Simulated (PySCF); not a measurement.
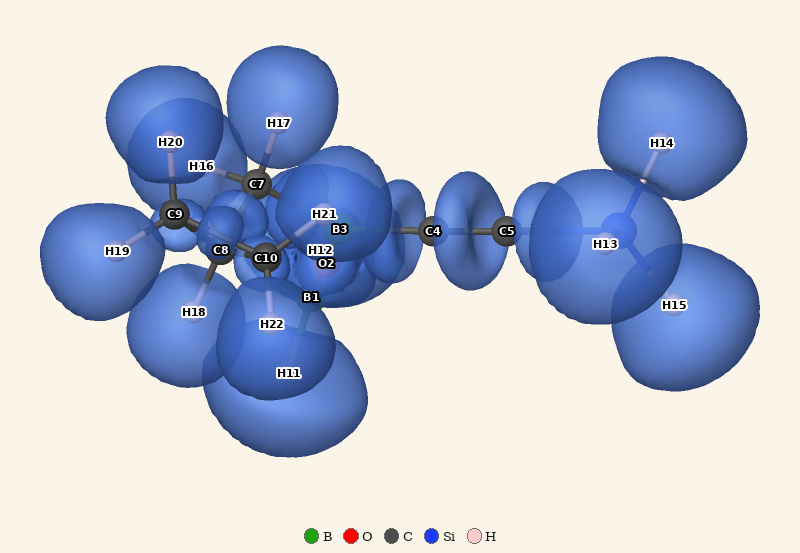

Figure 1: C₆H₁₂B₂OSi (SMILES BOB(C#C[SiH3])CC1CC1). Isosurface of the electron localisation function at 0.8 (blue), seen from one side. Core shells and regions of very low density are left out.

Geometry: GFN2-xTB.

Method: PBE0/pcSseg-1, SCF density, gas phase, non-relativistic in PySCF.

```xyz
22

B     0.0993    3.6937    0.3682
O     0.1628    2.4013    0.4124
B     0.1943    1.0975    0.4718
C     1.4080    0.3170   -0.0340
C     2.3575   -0.3329   -0.4148
Si    3.8076   -1.3244   -0.9859
C    -1.0626    0.2737    1.0572
C    -1.9110   -0.2918   -0.0662
C    -2.7343   -1.5246    0.1627
C    -1.5242   -1.5816   -0.7215
H    -0.3596    4.2217   -0.5831
H     0.4967    4.3281    1.2816
H     3.3122   -2.5717   -1.5754
H     4.6492   -1.6037    0.1815
H     4.5520   -0.5478   -1.9813
H    -1.6905    0.9166    1.6803
H    -0.7208   -0.5543    1.6804
H    -2.3417    0.4692   -0.7072
H    -3.7106   -1.5898   -0.2936
H    -2.6784   -2.0004    1.1302
H    -0.6463   -2.0891   -0.3526
H    -1.6699   -1.6874   -1.7856
```

### What do the ELF domains correspond to?

The surface consists of two regions between bonded B–C atoms (shared pairs), five regions between bonded C–C atoms (shared pairs), one region between bonded C–Si atoms (shared pairs), twelve regions around hydrogen nuclei and one region on O in which the atom's valence shell and bonds are merged.

Values along some short contacts:
C–C (1.21 Å): the ELF peaks at about 0.85 between the atoms; a short, multiple covalent bond. B–O (1.29 Å): the ELF peaks at about 0.90 between the atoms (a short, strongly polar bond).

The PBE0/pcSseg-1 NMR shielding run behind this (22 atoms in its input) took 82 s of wall time on one thread of Arm Neoverse V1, with a peak memory of 1.1 GiB. The host was shared, so the time is rough.
